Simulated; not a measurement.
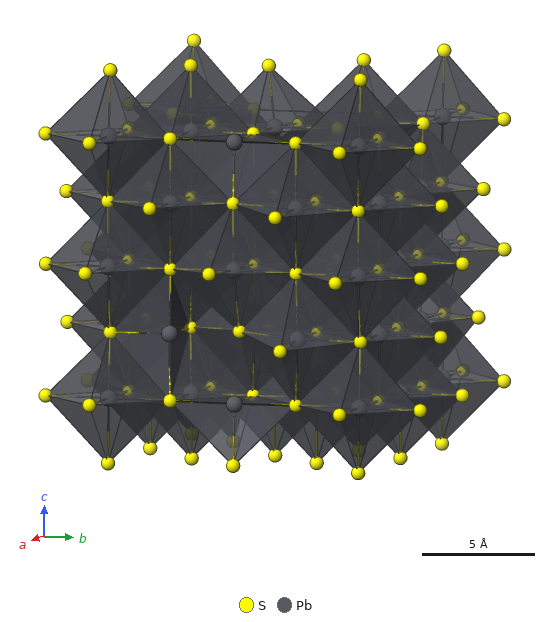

Fig. 1: The structure (polyhedral view of the cell of the calculation, seen slightly off an axis; polyhedra are completed across the faces of the cell). An atom can appear more than once, as a periodic image.

## Pb33S32: single-point calculation

The run: single-point calculation of Pb33S32 (defect cell, 65 atoms in the cell). Method and program: DFT, r2SCAN, PAW, plane waves.

What the program printed:
```
Pseudopotentials: kind: paw
Functional definition: r2SCAN
  parameter k0 = 0.174
  parameter k1 = 0.065
  parameter a1 = 4.9479
  exchange = r2scan_x(k0 = k0, k1 = k1, a1 = a1)
  correlation = r2scan_c
Crystal: 65 atoms, lattice volume = 1643.032 Å³
Basis set: ecut = 500 eV, 41851 PW (Γ), exchange–correlation on 360×360×360 points (64 copies of the dense FFT grid, shifted against one another)
Bands: 393, of which v1, the nominal top of the filled ones, is band 327 counted from 1 (326 counted from 0)
Symmetry: 1 space group operations
k-points: 1
Non-local potential: S, projectors of the file, l = 0: 2, l = 1: 2, l = 2: 2
Non-local potential: Pb, projectors of the file, l = 0: 2, l = 1: 2, l = 2: 2, l = 3: 2
PAW form: soft (Blöchl's): semilocal exchange-correlation on the pseudo side does not see the compensation charge
PAW frozen core: S, regenerated for the run's functional (the file was generated under x = pbe(κ = 0.804, μ = 0.2195149727645171), c = pbe(β = 0.06672455060314922))
PAW frozen core: Pb, regenerated for the run's functional (the file was generated under x = pbe(κ = 0.804, μ = 0.2195149727645171), c = pbe(β = 0.06672455060314922))
PAW one-centre angular grid: S, 302 points (default); XC on 160 Gauss nodes
PAW one-centre angular grid: Pb, 590 points (default); XC on 160 Gauss nodes
Initial density: superposition of atomic densities (neutral atoms: chi_scale 0, normalization atom), corrected by the library's trained network
Initial wavefunctions: pseudopotential atomic-orbital guess
Functional: x = r2scan, c = r2scan; τ floored in thin density (d = 2e-4 eV/Å³)
SCF iter   1: F=—  HF=-422413.024148 eV  |F-HF|=—  |Δ(HF+E_count)|=         —  Δρ=6.33e-3  dr2=6.04e-1  dr2_τ=1.09e-1  ethr=1.77e-3  ⟨swp⟩=6.0  Hψ=1502  notcnv=0  defer=39
preconditioner: auto → Resta (q_TF=auto, 2.340 Å⁻¹)  ε∞=3.5  [insulator: Δε(μ)=1.146 eV  Ē_g=14.890 eV  σ=0.010 eV  W_gap=1.00  n_scr=364 (ndim 8)  ℏωp=23.4 eV  f_vac=0.000  D(μ)=0.00/eV (n_scr^D=0)  ε∞_Penn≈3.5]
SCF iter   2: F=—  HF=-422413.368659 eV  |F-HF|=—  |Δ(HF+E_count)|=   3.45e-1  Δρ=3.13e-3  dr2=1.50e-1  dr2_τ=3.85e-3  ethr=9.24e-5  ⟨swp⟩=3.0  Hψ=674  notcnv=0  defer=60
SCF iter   3: F=—  HF=-422413.360214 eV  |F-HF|=—  |Δ(HF+E_count)|=   8.44e-3  Δρ=8.18e-4  dr2=1.03e-2  dr2_τ=1.11e-3  ethr=2.29e-5  ⟨swp⟩=2.0  Hψ=644  notcnv=0  defer=60
SCF iter   4: F=—  HF=-422413.363506 eV  |F-HF|=—  |Δ(HF+E_count)|=   3.29e-3  Δρ=2.51e-4  dr2=1.25e-3  dr2_τ=6.92e-5  ethr=1.57e-6  ⟨swp⟩=2.0  Hψ=511  notcnv=0  defer=60
SCF iter   5: F=—  HF=-422413.360826 eV  |F-HF|=—  |Δ(HF+E_count)|=   2.68e-3  Δρ=6.02e-5  dr2=1.24e-4  dr2_τ=5.47e-6  ethr=1.91e-7  ⟨swp⟩=2.0  Hψ=505  notcnv=0  defer=60
SCF iter   6: F=—  HF=-422413.360785 eV  |F-HF|=—  |Δ(HF+E_count)|=   4.16e-5  Δρ=2.14e-5  dr2=1.23e-5  dr2_τ=6.64e-7  ethr=1.90e-8  ⟨swp⟩=2.0  Hψ=505  notcnv=0  defer=60
SCF iter   7: F=—  HF=-422413.362278 eV  |F-HF|=—  |Δ(HF+E_count)|=   1.49e-3  Δρ=5.92e-6  dr2=7.43e-7  dr2_τ=2.09e-8  ethr=1.88e-9  ⟨swp⟩=2.0  Hψ=505  notcnv=0  defer=60
SCF iter   8: F=—  HF=-422413.362278 eV  |F-HF|=—  |Δ(HF+E_count)|=   2.75e-7  Δρ=1.99e-6  dr2=1.18e-7  dr2_τ=3.82e-9  ethr=1.53e-11  ⟨swp⟩=22.0  Hψ=4824  notcnv=0
SCF iter   9: F=-422413.362278 eV  HF=-422413.362278 eV  |F-HF|=4.95e-9  |Δ(HF+E_count)|=   9.08e-9  Δρ=5.46e-7  dr2=9.87e-9  dr2_τ=3.71e-10  ethr=1.53e-11  ⟨swp⟩=12.0  Hψ=3286  notcnv=0
SCF 1 converged in 9 iterations: F = -422413.362278 eV  dr2 = 9.87e-9
  greatest PAW one-centre occupation: 0.981 electrons in one spin orbital (limit 2), on the Pb atom at site 51 (counted from 0), in its partial waves of l = 2
NSCF: frozen V_eff on 1 k-points
SCF converged after 9 iterations
Free energy (F): -422413.362278 eV
Harris-Foulkes:  -422413.362278 eV  (|F-HF|=4.95e-9)
Internal energy: -422413.362278 eV  (E = F + TS)
E sigma→0 (E₀):  -422413.362278 eV
Fermi energy:    9.631455 eV
--- Per-component energies (eV) ---
  E_band       = -1912.855657
  E_kinetic    = 12915.051668
  E_local      = -39716.413444  (includes V_loc(G=0)·N_el)
  E_nonlocal   = 12487.914081
  E_hartree    = 15562.124232
  E_xc         = -9850.496041
  E_vxc        = -7856.338995  (∫ρ·V_xc dr)
  E_paw        = -363736.120019  (= ΣΔE_a)
  E_vpaw       = -11354.799840  (= ΣTr[D̂ρ^β])
  E_aug_tail   = 0.000655  (compensation charges beyond the density's cutoff)
  E_vtau       = 487.477063  (kinetic-family band-sum trace: ∫τ·v_τ [+ j·A + Jᵃ·Aᵃ] dr)
  E_ewald      = -50103.772455
  E_core_change = 28.349044  (= ΣΔE_core)
  E_smearing   = -0.000000  (= −TS)
  E_closure    = -0.000000  (closes the sum)
  Σ components = -422413.362278   (vs F -422413.362278, Δ=0.00e0)
--- Forces (eV/Å), atoms counted from 1 ---
  atom   1  S      0.00437121     0.06002862    -0.00410578
  atom   2  S     -0.00429682    -0.05860843     0.00452928
  atom   3  S      0.04036039     0.04018145    -0.00724164
  atom   4  S     -0.04244655    -0.04246250     0.00171174
  atom   5  S      0.00376805     0.00377740    -0.00302248
  atom   6  S     -0.00441610    -0.00427555     0.00410323
  atom   7  S      0.05975864     0.00435211    -0.00429489
  atom   8  S     -0.05893574    -0.00417471     0.00517019
  atom   9  S     -0.05616613    -0.05625041    -0.05514019
  atom  10  S     -0.00795150    -0.00787928    -0.02927409
  atom  11  S     -0.00769860    -0.02947517    -0.00888604
  atom  12  S      0.03079428     0.00906252     0.01047708
  atom  13  S     -0.02951799    -0.00793192    -0.00912920
  atom  14  S      0.00911666     0.03082860     0.01100089
  atom  15  S      0.00715182     0.00743995     0.02954893
  atom  16  S      0.05754480     0.05711944     0.05445944
  atom  17  S     -0.00501772     0.05777791     0.00414752
  atom  18  S     -0.00328861     0.00286293     0.00162936
  atom  19  S     -0.00437338     0.03977288     0.04264392
  atom  20  S     -0.00630916     0.00486835     0.05793787
  atom  21  S      0.00554358    -0.05846646    -0.00347364
  atom  22  S      0.00395441    -0.00125061    -0.00131982
  atom  23  S      0.00305706    -0.04122465    -0.03868165
  atom  24  S      0.00392520    -0.00482680    -0.06200318
  atom  25  S      0.04001077    -0.00479901     0.04238041
  atom  26  S      0.00489137    -0.00618333     0.05807187
  atom  27  S     -0.04070710     0.00284268    -0.03842189
  atom  28  S     -0.00480577     0.00340451    -0.06178221
  atom  29  S      0.05759956    -0.00512164     0.00421700
  atom  30  S      0.00251102    -0.00302435     0.00134858
  atom  31  S     -0.05865715     0.00562583    -0.00345719
  atom  32  S     -0.00163421     0.00374912    -0.00153705
  atom  33  Pb     0.00800986     0.00189530     0.00798920
  atom  34  Pb    -0.00080059    -0.00019761     0.00156037
  atom  35  Pb    -0.01227985     0.00087938    -0.01538267
  atom  36  Pb     0.02836561     0.00094513    -0.02868312
  atom  37  Pb     0.00182252    -0.00293954    -0.00183941
  atom  38  Pb    -0.00849035    -0.00021912    -0.00792802
  atom  39  Pb    -0.02490313     0.00097133     0.02506510
  atom  40  Pb     0.01204870     0.00192691     0.01129618
  atom  41  Pb     0.00083806    -0.01228768    -0.01531803
  atom  42  Pb     0.00101513     0.02803643    -0.02844480
  atom  43  Pb     0.00090121    -0.02491983     0.02490691
  atom  44  Pb     0.00191057     0.01197918     0.01165002
  atom  45  Pb     0.00197855     0.00796812     0.00809935
  atom  46  Pb    -0.00024373    -0.00093472     0.00156937
  atom  47  Pb    -0.00282156     0.00170895    -0.00171667
  atom  48  Pb    -0.00051332    -0.00833400    -0.00787513
  atom  49  Pb     0.00109298     0.00178166     0.00082778
  atom  50  Pb    -0.00119395    -0.00129822     0.00000322
  atom  51  Pb     0.05355957     0.05404623     0.05916571
  atom  52  Pb     0.00021390     0.00036457     0.00587434
  atom  53  Pb     0.00011594     0.00011026    -0.00034909
  atom  54  Pb    -0.00198348    -0.00214424    -0.00235415
  atom  55  Pb     0.00176573     0.00113843     0.00067862
  atom  56  Pb    -0.00117460    -0.00122956     0.00026017
  atom  57  Pb    -0.01301021    -0.01315578     0.00044061
  atom  58  Pb     0.00720696     0.00703903     0.00022806
  atom  59  Pb     0.02564508    -0.02559508     0.00057446
  atom  60  Pb    -0.00131363     0.00229002     0.00050387
  atom  61  Pb    -0.02562252     0.02597796     0.00055017
  atom  62  Pb     0.00240212    -0.00151878     0.00030695
  atom  63  Pb     0.01554210     0.01525844     0.00094051
  atom  64  Pb    -0.00850995    -0.00840734     0.00367656
  atom  65  Pb    -0.05970387    -0.05887058    -0.05787928
  max |Σ_I F_I| component: 6.15e-6 eV/Å
--- Band table (eV) ---
  k-point 0: bands = ["-8.8761", "-8.8760", "-8.8472", "-8.8472", "-8.8405", "-8.8404", "-8.8294", "-8.8211", "-8.8209", "-8.8069", ... 183 levels left out ..., "-3.8354", "-3.8059", "-3.8059", "-3.7890", "-0.8386", "-0.2227", "-0.2224", "-0.1641", "-0.0637", "0.0610", "0.0611", "0.1851", "0.1919", "0.2957", "0.2961", "0.3602", "0.3635", "0.3637", "0.4216", "0.4217", "0.4398", "0.4784", "0.4785", "0.5808", "0.7871", "0.7872", "0.8837", "0.9158", "0.9161",
      "1.0116", "1.0118", "1.2044", "1.3455", "1.5000", "1.5001", "1.7826", "2.3019", "3.7245", "3.7245", "3.8211", "3.9955", "3.9955", "4.0482", "4.1169", "4.1169", "4.2981", "4.4170", "4.4172", "4.5734", "4.5737", "4.7008", "4.7701", "4.7705", "4.7904", "4.9197", "4.9767", "4.9770", "4.9912", "5.0302", "5.0303", "5.2149", "5.2150", "5.2204", "5.2891", "5.3791", "5.3792", "5.3972", "5.4041", "5.4042",
      "5.5441", "5.5776", "5.5777", "5.6326", "5.6416", "5.6418", "5.8225", "5.8366", "5.8550", "5.8551", "5.9159", "5.9159", "5.9357", "5.9878", "5.9881", "6.0408", "6.0410", "6.0581", "6.0626", "6.0863", "6.0864", "6.1757", "6.1788", "6.1790", "6.2266", "6.3278", "6.3280", "6.3884", "6.3886", "6.4006", "6.4582", "6.4584", "6.6646", "6.7506", "6.7509", "6.7990", "6.7991", "6.8373", "6.8809", "7.0314",
      "7.0315", "7.1476", "7.1676", "7.1760", "7.1762", "7.2663", "7.2664", "7.3538", "7.4374", "7.4376", "7.5043", "7.5050", "7.5923", "7.6496", "7.6502", "7.7506", "7.8053", "7.9186", "7.9190", "7.9957", "8.1978", "8.2080", "8.2081", "8.6014", "9.1227", "10.1402", "10.2300", "10.2306", "10.3075", "10.3078", "10.3918", "10.7810", "10.8128", "10.8419", "10.8425", "10.8594", "10.8599", "11.0191", "11.0488", "11.0490",
      "11.1474", "11.1482", "11.2510", "11.2512", "11.2903", "11.3995", "11.4168", "11.4176", "11.5290", "11.5292", "11.5973", "11.5974", "11.6746", "11.6991", "11.7213", "11.8770", "11.8775", "11.9332", "11.9479", "11.9488", "12.0860", "12.0860", "12.0887", "12.1673", "12.2188", "12.2328", "12.2333", "12.2829", "12.2832", "12.4827", "12.4829", "12.5206", "12.7436", "12.7777", "12.7787", "12.8837", "12.8839", "12.9579", "13.0154", "13.0157",
      "13.0784", "13.0973", "13.0974", "13.0990", "13.1578", "13.1579", "13.1910", "13.2391", "13.2402", "13.2495", "13.2955"]
--- Löwdin populations: 65 sites ---
  site symbol       q [e]
     0      S      6.4735
     1      S      6.4734
     2      S      6.4680
     3      S      6.4681
     4      S      6.4888
     5      S      6.4888
     6      S      6.4735
     7      S      6.4734
     8      S      6.4992
     9      S      6.4925
    10      S      6.4925
    11      S      6.4924
    12      S      6.4925
    13      S      6.4924
    14      S      6.4925
    15      S      6.4995
    16      S      6.4736
    17      S      6.4889
    18      S      6.4682
    19      S      6.4736
    20      S      6.4735
    21      S      6.4888
    22      S      6.4681
    23      S      6.4734
    24      S      6.4682
    25      S      6.4736
    26      S      6.4681
    27      S      6.4734
    28      S      6.4736
    29      S      6.4889
    30      S      6.4735
    31      S      6.4888
    32     Pb     13.4444
    33     Pb     13.4420
    34     Pb     13.4624
    35     Pb     13.4520
    36     Pb     13.4420
    37     Pb     13.4445
    38     Pb     13.4521
    39     Pb     13.4625
    40     Pb     13.4624
    41     Pb     13.4520
    42     Pb     13.4521
    43     Pb     13.4625
    44     Pb     13.4444
    45     Pb     13.4420
    46     Pb     13.4420
    47     Pb     13.4445
    48     Pb     13.4500
    49     Pb     13.4411
    50     Pb     13.7305
    51     Pb     13.4500
    52     Pb     13.4411
    53     Pb     13.4413
    54     Pb     13.4500
    55     Pb     13.4411
    56     Pb     13.4624
    57     Pb     13.4444
    58     Pb     13.4521
    59     Pb     13.4420
    60     Pb     13.4521
    61     Pb     13.4420
    62     Pb     13.4624
    63     Pb     13.4445
    64     Pb     13.7300
  spilling = 0.003429 (of n_electrons = 654.000000)
```

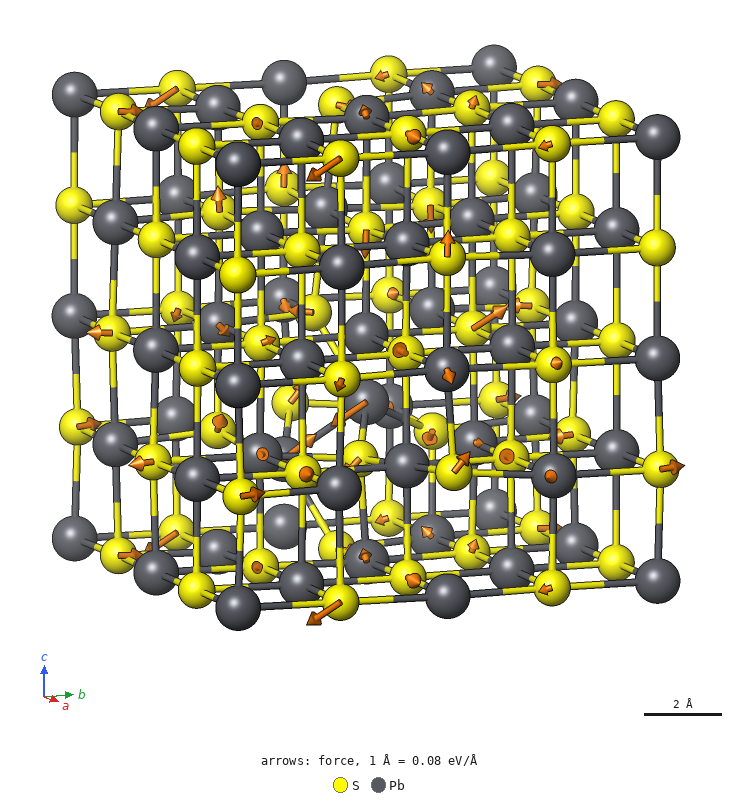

Fig. 2: Forces on the atoms as orange arrows (ball-and-stick view of the cell of the calculation, seen slightly off an axis); the smallest are left out. The largest act on Pb65 (0.10 eV/Å); S9, S16 (0.10 eV/Å); Pb51 (0.10 eV/Å); S1, S2, S3, S4, S7, S8 and 11 more (0.06 eV/Å), among others. Atoms are counted from 1 in the order of the input and aren't labelled in the picture. 

This output came from the following input.

Input file:
```yaml
crystal:
  lattice:
    - [11.800000, 0.000000, 0.000000]
    - [0.000000, 11.800000, 0.000000]
    - [0.000000, 0.000000, 11.800000]
  atoms:
    - { symbol: S, position: [0.249173, 0.008158, 0.002752] }
    - { symbol: S, position: [0.250417, 0.991903, 0.504966] }
    - { symbol: S, position: [0.270194, 0.520411, 0.989687] }
    - { symbol: S, position: [0.229421, 0.479632, 0.518083] }
    - { symbol: S, position: [0.749047, 0.999263, 0.003754] }
    - { symbol: S, position: [0.750584, 0.000786, 0.503913] }
    - { symbol: S, position: [0.757950, 0.499389, 0.002744] }
    - { symbol: S, position: [0.741698, 0.500620, 0.504948] }
    - { symbol: S, position: [0.995984, 0.246199, 0.000072] }
    - { symbol: S, position: [0.998325, 0.248533, 0.503466] }
    - { symbol: S, position: [0.998356, 0.749582, 0.002376] }
    - { symbol: S, position: [0.000139, 0.751511, 0.505327] }
    - { symbol: S, position: [0.499368, 0.248570, 0.002378] }
    - { symbol: S, position: [0.501303, 0.250355, 0.505318] }
    - { symbol: S, position: [0.501377, 0.751583, 0.004243] }
    - { symbol: S, position: [0.503568, 0.753789, 0.507704] }
    - { symbol: S, position: [0.998710, 0.008207, 0.253284] }
    - { symbol: S, position: [0.999749, 0.999282, 0.753182] }
    - { symbol: S, position: [0.985606, 0.520384, 0.274213] }
    - { symbol: S, position: [0.998883, 0.499391, 0.762089] }
    - { symbol: S, position: [0.500891, 0.991867, 0.254370] }
    - { symbol: S, position: [0.499912, 0.000745, 0.754500] }
    - { symbol: S, position: [0.513972, 0.479623, 0.233478] }
    - { symbol: S, position: [0.501076, 0.500612, 0.745839] }
    - { symbol: S, position: [0.270173, 0.235815, 0.274227] }
    - { symbol: S, position: [0.249182, 0.249100, 0.762091] }
    - { symbol: S, position: [0.229415, 0.764176, 0.233474] }
    - { symbol: S, position: [0.250408, 0.751301, 0.745828] }
    - { symbol: S, position: [0.757998, 0.248924, 0.253287] }
    - { symbol: S, position: [0.749077, 0.249957, 0.753189] }
    - { symbol: S, position: [0.741660, 0.751103, 0.254370] }
    - { symbol: S, position: [0.750545, 0.750126, 0.754501] }
    - { symbol: Pb, position: [0.997924, 0.001203, 0.002006] }
    - { symbol: Pb, position: [0.999763, 0.000041, 0.503867] }
    - { symbol: Pb, position: [0.993296, 0.502523, 0.997476] }
    - { symbol: Pb, position: [0.994836, 0.499989, 0.508840] }
    - { symbol: Pb, position: [0.499781, 0.000107, 0.003814] }
    - { symbol: Pb, position: [0.501706, 0.998660, 0.505689] }
    - { symbol: Pb, position: [0.504709, 0.500050, 0.998958] }
    - { symbol: Pb, position: [0.506487, 0.497200, 0.510593] }
    - { symbol: Pb, position: [0.252307, 0.243504, 0.997472] }
    - { symbol: Pb, position: [0.249775, 0.245051, 0.508842] }
    - { symbol: Pb, position: [0.249839, 0.754922, 0.998955] }
    - { symbol: Pb, position: [0.246993, 0.756697, 0.510578] }
    - { symbol: Pb, position: [0.750987, 0.248142, 0.002004] }
    - { symbol: Pb, position: [0.749831, 0.249973, 0.503865] }
    - { symbol: Pb, position: [0.749894, 0.749998, 0.003809] }
    - { symbol: Pb, position: [0.748457, 0.751913, 0.505682] }
    - { symbol: Pb, position: [0.249759, 0.999954, 0.253848] }
    - { symbol: Pb, position: [0.249869, 0.000165, 0.753914] }
    - { symbol: Pb, position: [0.179222, 0.429421, 0.183197] }
    - { symbol: Pb, position: [0.249892, 0.500107, 0.753781] }
    - { symbol: Pb, position: [0.749825, 0.000034, 0.253856] }
    - { symbol: Pb, position: [0.749912, 0.000127, 0.753941] }
    - { symbol: Pb, position: [0.749746, 0.499972, 0.253844] }
    - { symbol: Pb, position: [0.749953, 0.500084, 0.753908] }
    - { symbol: Pb, position: [0.993344, 0.243559, 0.256432] }
    - { symbol: Pb, position: [0.997972, 0.248190, 0.755164] }
    - { symbol: Pb, position: [0.994871, 0.754919, 0.253856] }
    - { symbol: Pb, position: [0.999807, 0.750006, 0.753874] }
    - { symbol: Pb, position: [0.504709, 0.245073, 0.253863] }
    - { symbol: Pb, position: [0.499788, 0.250019, 0.753880] }
    - { symbol: Pb, position: [0.506390, 0.756605, 0.250990] }
    - { symbol: Pb, position: [0.501745, 0.751956, 0.752421] }
    - { symbol: Pb, position: [0.320873, 0.571066, 0.324983] }
  symmetry: { detect: false }
kpoints:
  mp_grid: { grid: [1, 1, 1], shift: [0.25, 0.25, 0.25] }
hamiltonian:
  xc: r2scan
scf:
  occupations: { method: fermi_dirac, width: 0.01 }
output:
  forces: true
  eigenvalues: true
  populations: true
  eigenstates: { kpoints: [[0.25, 0.25, 0.25]], e_range: [-6.0, 6.0], localisation: true }
  write_density: true
  write_potential: true
  elf: true
  volumetric_format: npy
```

Launched with:
```bash
dft run in.yaml --threads 4 --pin off --max-ram 42750MiB --runs-dir r --events-out ev --progress --plain --backend cuda --devices 0, --max-vram 37GiB
```

Results in brief:

```json
{"quantity": "outcome", "value": "converged"}
{"quantity": "electrons treated", "value": "654"}
{"quantity": "free energy", "value": "−422413.3623 eV"}
{"quantity": "Fermi energy", "value": "9.631 eV"}
{"quantity": "largest force (length of the vector)", "value": "0.102 eV/Å"}
{"quantity": "hardware", "value": "1 × NVIDIA H100 80GB HBM3, 4 threads of AMD EPYC, 45 GiB of memory available, shared host"}
{"quantity": "wall time", "value": "12 s (CPU time 26 s)"}
{"quantity": "peak memory", "value": "3.9 GiB"}
```

Remarks:

Spin–orbit coupling is left out, which matters for Pb. The k-point mesh is coarse for a cell of this size, so the results may not be converged.
